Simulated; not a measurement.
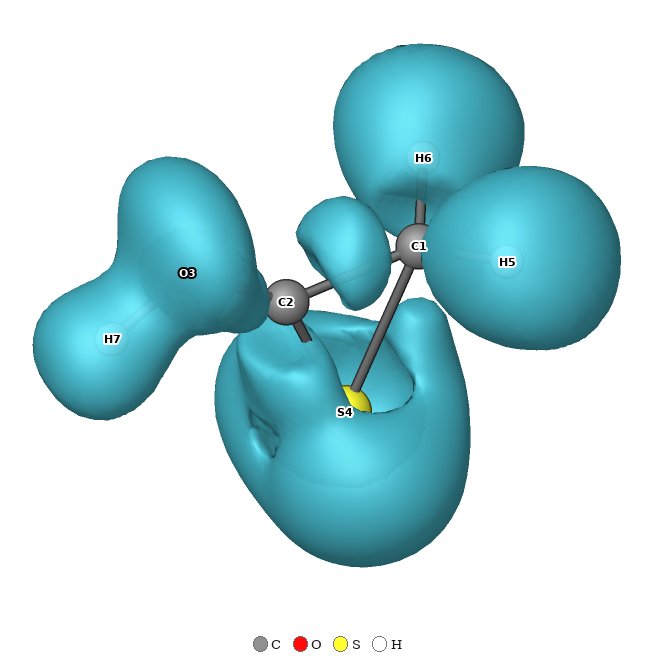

The picture shows: C$_{2}$H$_{3}$OS (charge +1). Isosurface of the ELF at 0.75 (cyan), seen at an oblique angle. Only the valence region is drawn (cores and ρ < 0.01 e/Å³ removed).

Method: RKS PBE0-D4/cc-pVDZ.

Input

```
crystal:
  periodic: [false, false, false]
  atoms:
    - { symbol: C, position_ang: [-0.81982, 0.66144, 0.2142] }
    - { symbol: C, position_ang: [0.1496, -0.27287, -0.12253] }
    - { symbol: O, position_ang: [1.38625, -0.06355, 0.21833] }
    - { symbol: S, position_ang: [-0.3651, -1.66793, -0.98435] }
    - { symbol: H, position_ang: [-1.85616, 0.5225, -0.0522] }
    - { symbol: H, position_ang: [-0.53867, 1.55602, 0.75801] }
    - { symbol: H, position_ang: [2.04389, -0.73561, -0.03146] }
total_charge: 1
basis:
  gaussian: { orbitals: cc-pVDZ }
hamiltonian:
  xc: pbe0
  dispersion: d4
relax:
  f_tol: 0.015
  max_steps: 40
output:
  orbitals: {}
```

Launched as:

```sh
dft run input.yaml --threads 1 --pin off --max-ram 2048MiB --backend cpu --events-out ev --progress --plain --runs-dir out
```

The fields are those of the relaxed geometry.

> Describe the localisation domains.

At this value the surface marks out one region between bonded C–C atoms (shared pairs), two regions around hydrogen nuclei, one region on S in which the atom's valence shell and bonds are merged and one joined region spread over several atoms (H, O), in which their bonds and any lone pairs are merged.

Values along some short contacts:
C–O (1.27 Å): the ELF peaks at about 0.85 between the atoms (a shared but strongly polarised pair). C–C (1.44 Å): the ELF peaks at about 0.90 between the atoms; localised, covalent bonding.

Time and hardware: the PBE0-D4/cc-pVDZ relaxation behind this (7 atoms in its input) took 1.8 min (wall time) on one thread of Intel Xeon Platinum 8488C (Sapphire Rapids), with a peak memory of 0.17 GiB. The host was shared, and the program was a development build.
